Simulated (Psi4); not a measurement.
# Energy and gradient calculation of CH₂GeN

- system: CH₂GeN, multiplicity 2
- method: B3LYP/6-31G*, UKS (Psi4 1.11)

The geometry comes from this level: PBE0-D4/def2-TZVP.

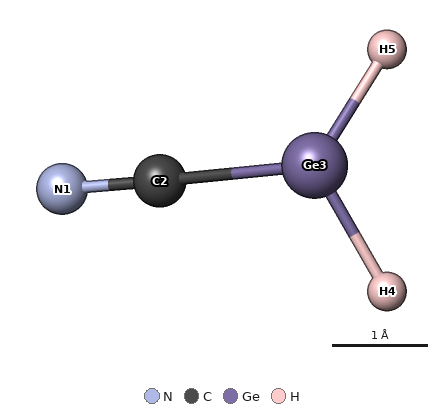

The structure (ball-and-stick view, seen at a tilt; atoms are numbered from 1 in the order of the input). Sticks mark near contacts. Bond lengths as drawn: C–Ge 1.91 Å, C–N 1.15 Å and Ge–H 1.53 Å.

## Input (job.inp)
```
memory 2200 mb

molecule system {
  0 2
  N      3.00598735    -1.94509510     2.44379382
  C      1.58434638    -1.01270423     1.07789978
  Ge    -0.59696448     0.45617989    -1.39858630
  H     -3.13486667    -0.94108361    -1.31506041
  H     -0.76401627     3.30399716    -0.88609258
  units au
  symmetry c1
  no_reorient
  no_com
}

set globals {
  basis                6-31G*
  reference            uks
  puream               false
  e_convergence        1e-09
  d_convergence        1e-08
  scf_type             pk
  dft_radial_points    99
  dft_spherical_points 590
  maxiter              100
}

E, wfn = gradient("b3lyp", return_wfn=True)
```

Run on 1 thread of Intel Xeon @ 2.50GHz (Skylake/Cascade Lake), 189 GiB of memory available, shared host.

Launch command:
```bash
psi4 job.inp job.out -n 1
```

## What the program printed
```
Psi4 1.11 release

gradient() will perform analytic gradient computation.

   => Loading Basis Set <=

    Name: 6-31G*
    Role: ORBITAL
    Keyword: BASIS

         ---------------------------------------------------------
                                   SCF
                              UKS Reference
                        1 Threads,   2098 MiB Core
         ---------------------------------------------------------

  ==> Geometry <==

    Molecular point group: c1
    Full point group: C1

    Geometry (in Bohr), charge = 0, multiplicity = 2:

       Center              X                  Y                   Z               Mass
    ------------   -----------------  -----------------  -----------------  -----------------
         N            3.005987350000    -1.945095100000     2.443793820000    14.003074004430
         C            1.584346380000    -1.012704230000     1.077899780000    12.000000000000
         GE          -0.596964480000     0.456179890000    -1.398586300000    73.921177761000
         H           -3.134866670000    -0.941083610000    -1.315060410000     1.007825032230
         H           -0.764016270000     3.303997160000    -0.886092580000     1.007825032230

  Running in c1 symmetry.

  Rotational constants: A =      1.44589  B =      0.12013  C =      0.11605 [cm^-1]
  Rotational constants: A =  43346.77321  B =   3601.50439  C =   3478.97061 [MHz]
  Nuclear repulsion =  137.584871333245644

  Charge       = 0
  Multiplicity = 2
  Electrons    = 47
  Nalpha       = 24
  Nbeta        = 23

  ==> Algorithm <==

  SCF Algorithm Type is PK.
  DIIS enabled.
  MOM disabled.
  Fractional occupation disabled.
  Guess Type is SAD.
  Energy threshold   = 1.00e-09
  Density threshold  = 1.00e-08
  Integral threshold = 1.00e-12

  ==> Primary Basis <==

  Basis Set: 6-31G*
    Blend: 6-31G*
    Number of shells: 28
    Number of basis functions: 69
    Number of Cartesian functions: 69
    Spherical Harmonics?: false
    Max angular momentum: 2

  ==> DFT Potential <==

   => LibXC <=

    Version 7.1.2

   => Composite Functional: B3LYP <=

    B3LYP Hyb-GGA Exchange-Correlation Functional

    Deriv               =              1
    GGA                 =           TRUE
    Meta                =          FALSE

    Exchange Hybrid     =           TRUE
    MP2 Hybrid          =          FALSE

   => Exchange Functionals <=

    0.0800   Slater exchange
    0.7200         Becke 88

   => Exact (HF) Exchange <=

    0.2000               HF

   => Correlation Functionals <=

    0.1900   Vosko, Wilk & Nusair (VWN5_RPA)
    0.8100   Lee, Yang & Parr

   => LibXC Density Thresholds  <==

    XC_HYB_GGA_XC_B3LYP:  1.00E-15

   => Molecular Quadrature <=

    Radial Scheme          =       TREUTLER
    Pruning Scheme         =           NONE
    Nuclear Scheme         =       TREUTLER

    Blocking Scheme        =         OCTREE
    BS radius alpha        =              1
    Pruning alpha          =              1
    Radial Points          =             99
    Spherical Points       =            590
    Total Points           =         279646
    Total Blocks           =           2085
    Max Points             =            256
    Max Functions          =             68
    Weights Tolerance      =       1.00E-15

  ==> Integral Setup <==

  Using in-core PK algorithm.
   Calculation information:
      Number of atoms:                   5
      Number of AO shells:              28
      Number of primitives:             81
      Number of atomic orbitals:        69
      Number of basis functions:        69

      Integral cutoff                 1.00e-12
      Number of threads:                 1

  Performing in-core PK
  Using 5834640 doubles for integral storage.
  We computed 75161 shell quartets total.
  Whereas there are 82621 unique shell quartets.

  ==> DiskJK: Disk-Based J/K Matrices <==

    J tasked:                  Yes
    K tasked:                  Yes
    wK tasked:                  No
    Memory [MiB]:             1149
    Schwarz Cutoff:          1E-12

  Cached 100.0% of DFT collocation blocks in 0.414 [GiB].

  Minimum eigenvalue in the overlap matrix is 6.0977998057E-04.
  Reciprocal condition number of the overlap matrix is 9.8691898813E-05.
    Using symmetric orthogonalization.

  ==> Pre-Iterations <==

  SCF Guess: Superposition of Atomic Densities via on-the-fly atomic UHF (no occupation information).

   -------------------------
    Irrep   Nso     Nmo
   -------------------------
     A         69      69
   -------------------------
    Total      69      69
   -------------------------

  ==> Iterations <==

                        Total Energy        Delta E     RMS |[F,P]|

   @UKS iter SAD: -2167.08264980020795   -2.16708e+03   0.00000e+00
   @UKS iter   1: -2169.18524077863185   -2.10259e+00   4.25140e-02 ADIIS/DIIS
   @UKS iter   2: -2166.18532673710388    2.99991e+00   7.98301e-02 ADIIS/DIIS
   @UKS iter   3: -2170.68813693843686   -4.50281e+00   9.45406e-03 ADIIS/DIIS
   @UKS iter   4: -2170.75248873787268   -6.43518e-02   1.99324e-03 ADIIS/DIIS
   @UKS iter   5: -2170.75897340637539   -6.48467e-03   1.20353e-03 ADIIS/DIIS
   @UKS iter   6: -2170.76181031174701   -2.83691e-03   2.35745e-04 ADIIS/DIIS
   @UKS iter   7: -2170.76193606531160   -1.25754e-04   1.87731e-05 DIIS
   @UKS iter   8: -2170.76193854499752   -2.47969e-06   9.40489e-06 DIIS
   @UKS iter   9: -2170.76193958965951   -1.04466e-06   4.20978e-06 DIIS
   @UKS iter  10: -2170.76193991317086   -3.23511e-07   1.30433e-06 DIIS
   @UKS iter  11: -2170.76193993887682   -2.57060e-08   4.28300e-07 DIIS
   @UKS iter  12: -2170.76193994077630   -1.89948e-09   1.20495e-07 DIIS
   @UKS iter  13: -2170.76193994097548   -1.99179e-10   4.76541e-08 DIIS
   @UKS iter  14: -2170.76193994099731   -2.18279e-11   2.14699e-08 DIIS
   @UKS iter  15: -2170.76193994099913   -1.81899e-12   2.43041e-09 DIIS
  Energy and wave function converged.

  ==> Post-Iterations <==

   Electrons on quadrature grid:
      Nalpha   =   23.9999999720 ; deviation = -2.803e-08
      Nbeta    =   23.0000000064 ; deviation = 6.436e-09
      Ntotal   =   46.9999999784 ; deviation = -2.159e-08

   @Spin Contamination Metric:   2.701649972E-03
   @S^2 Expected:                7.500000000E-01
   @S^2 Observed:                7.527016500E-01
   @S   Expected:                5.000000000E-01
   @S   Observed:                5.000000000E-01

    Orbital Energies [Eh]
    ---------------------

    Alpha Occupied:

       1A   -398.798432     2A    -49.855242     3A    -44.381096
       4A    -44.379506     5A    -44.378901     6A    -14.347363
       7A    -10.223751     8A     -6.279206     9A     -4.452052
      10A     -4.449233    11A     -4.447280    12A     -1.254753
      13A     -1.253499    14A     -1.252561    15A     -1.250332
      16A     -1.250265    17A     -0.910796    18A     -0.621964
      19A     -0.454240    20A     -0.398688    21A     -0.365908
      22A     -0.355998    23A     -0.343088    24A     -0.248614

    Alpha Virtual:

      25A     -0.006350    26A      0.001158    27A      0.020075
      28A      0.050024    29A      0.099043    30A      0.099385
      31A      0.156045    32A      0.161988    33A      0.169318
      34A      0.437857    35A      0.439155    36A      0.473987
      37A      0.515931    38A      0.550383    39A      0.607734
      40A      0.631438    41A      0.643308    42A      0.689132
      43A      0.816675    44A      0.833022    45A      0.835400
      46A      0.962251    47A      1.055163    48A      1.090617
      49A      1.213143    50A      1.518699    51A      1.521026
      52A      1.556569    53A      1.604391    54A      1.621859
      55A      1.963030    56A      1.964101    57A      2.571157
      58A      2.587020    59A      2.600911    60A      2.947810
      61A      3.269317    62A      3.286323    63A      3.316785
      64A      3.388392    65A      3.410496    66A      3.821414
      67A      3.967937    68A      4.153049    69A     86.644814

    Beta Occupied:

       1A   -398.797130     2A    -49.854650     3A    -44.379219
       4A    -44.378916     5A    -44.378468     6A    -14.345020
       7A    -10.224167     8A     -6.277073     9A     -4.448425
      10A     -4.447102    11A     -4.446455    12A     -1.252321
      13A     -1.250375    14A     -1.249392    15A     -1.247901
      16A     -1.247822    17A     -0.906159    18A     -0.605624
      19A     -0.446549    20A     -0.390345    21A     -0.358232
      22A     -0.348275    23A     -0.340149

    Beta Virtual:

      24A     -0.149031    25A     -0.001040    26A      0.014799
      27A      0.028040    28A      0.057874    29A      0.106118
      30A      0.106161    31A      0.168663    32A      0.172219
      33A      0.185262    34A      0.454503    35A      0.460491
      36A      0.483106    37A      0.542880    38A      0.559702
      39A      0.616244    40A      0.635301    41A      0.647184
      42A      0.691027    43A      0.822685    44A      0.836864
      45A      0.839321    46A      0.970550    47A      1.066713
      48A      1.098135    49A      1.222345    50A      1.520696
      51A      1.523141    52A      1.561142    53A      1.605832
      54A      1.626437    55A      1.966321    56A      1.967385
      57A      2.574541    58A      2.588083    59A      2.604122
      60A      2.950229    61A      3.279429    62A      3.294781
      63A      3.327332    64A      3.394108    65A      3.416442
      66A      3.830695    67A      3.972487    68A      4.155882
      69A     86.647443

    Final Occupation by Irrep:
              A
    DOCC [    23 ]
    SOCC [     1 ]
    NA   [    24 ]
    NB   [    23 ]

  @UKS Final Energy: -2170.76193994099913

   => Energetics <=

    Nuclear Repulsion Energy =            137.5848713332456441
    One-Electron Energy =               -3292.9131558368007973
    Two-Electron Energy =                1058.6324228051148566
    DFT Exchange-Correlation Energy =     -74.0660782425590298
    Empirical Dispersion Energy =           0.0000000000000000
    VV10 Nonlocal Energy =                  0.0000000000000000
    Total Energy =                      -2170.7619399409991274

  UHF NO Occupations:
  HONO-2 :   22  A 1.9997885
  HONO-1 :   23  A 1.9990211
  HONO-0 :   24  A 1.0000000
  LUNO+0 :   25  A 0.0009789
  LUNO+1 :   26  A 0.0002115
  LUNO+2 :   27  A 0.0000764
  LUNO+3 :   28  A 0.0000417

Computation Completed

Properties will be evaluated at   0.000000,   0.000000,   0.000000 [a0]

Properties computed using the SCF density matrix

 Multipole Moments:

 ------------------------------------------------------------------------------------
     Multipole            Electronic (a.u.)      Nuclear  (a.u.)        Total (a.u.)
 ------------------------------------------------------------------------------------

 L = 1.  Multiply by 2.5417464519 to convert [e a0] to [Debye]
 Dipole X            :         -8.4644593            7.5462434           -0.9182159
 Dipole Y            :          3.3346583           -2.7312211            0.6034373
 Dipole Z            :         22.4874118          -23.3819592           -0.8945474
 Magnitude           :                                                    1.4168528

 ------------------------------------------------------------------------------------

	total time  =         29 seconds =       0.48 minutes

         ------------------------------------------------------------
                                   SCF GRAD
         ------------------------------------------------------------

  ==> Geometry <==

    Molecular point group: c1
    Full point group: C1

    Geometry (in Bohr), charge = 0, multiplicity = 2:

       Center              X                  Y                   Z               Mass
    ------------   -----------------  -----------------  -----------------  -----------------
         N            3.005987350000    -1.945095100000     2.443793820000    14.003074004430
         C            1.584346380000    -1.012704230000     1.077899780000    12.000000000000
         GE          -0.596964480000     0.456179890000    -1.398586300000    73.921177761000
         H           -3.134866670000    -0.941083610000    -1.315060410000     1.007825032230
         H           -0.764016270000     3.303997160000    -0.886092580000     1.007825032230

  Nuclear repulsion =  137.584871333245644

  ==> Basis Set <==

  Basis Set: 6-31G*
    Blend: 6-31G*
    Number of shells: 28
    Number of basis functions: 69
    Number of Cartesian functions: 69
    Spherical Harmonics?: false
    Max angular momentum: 2

  ==> DirectJKGrad: Integral-Direct SCF Gradients <==

    Gradient:                    1
    J tasked:                  Yes
    K tasked:                  Yes
    wK tasked:                  No
    Integrals threads:           1
    Schwarz Cutoff:          1E-12

  ==> DFT Potential <==

   => LibXC <=

    Version 7.1.2

   => Composite Functional: B3LYP <=

    B3LYP Hyb-GGA Exchange-Correlation Functional

    Deriv               =              1
    GGA                 =           TRUE
    Meta                =          FALSE

    Exchange Hybrid     =           TRUE
    MP2 Hybrid          =          FALSE

   => Exchange Functionals <=

    0.0800   Slater exchange
    0.7200         Becke 88

   => Exact (HF) Exchange <=

    0.2000               HF

   => Correlation Functionals <=

    0.1900   Vosko, Wilk & Nusair (VWN5_RPA)
    0.8100   Lee, Yang & Parr

   => LibXC Density Thresholds  <==

    XC_HYB_GGA_XC_B3LYP:  1.00E-15

   => Molecular Quadrature <=

    Radial Scheme          =       TREUTLER
    Pruning Scheme         =           NONE
    Nuclear Scheme         =       TREUTLER

    Blocking Scheme        =         OCTREE
    BS radius alpha        =              1
    Pruning alpha          =              1
    Radial Points          =             99
    Spherical Points       =            590
    Total Points           =         279646
    Total Blocks           =           2085
    Max Points             =            256
    Max Functions          =             68
    Weights Tolerance      =       1.00E-15

  -Total Gradient:
     Atom            X                  Y                   Z
    ------   -----------------  -----------------  -----------------
       1       -0.018581408238     0.012209801557    -0.018089954168
       2        0.016995392308    -0.011111279843     0.015947667871
       3       -0.002326477659     0.000909527268     0.003804003474
       4        0.003195307187     0.001204600148    -0.000605915946
       5        0.000717500339    -0.003212822349    -0.001055842581

	total time  =          8 seconds =       0.13 minutes

    Psi4 run time: 0:00:37.65
```

## Summary

| quantity | value |
| --- | --- |
| outcome | converged |
| total energy | −2170.761940 hartree |
| basis functions | 69 |
| largest force | 1.474 eV/Å |
| ⟨S²⟩ | 0.753 |
| dipole moment | 3.60 D |
| wall time | 40 s |
| peak memory | 0.7 GiB |
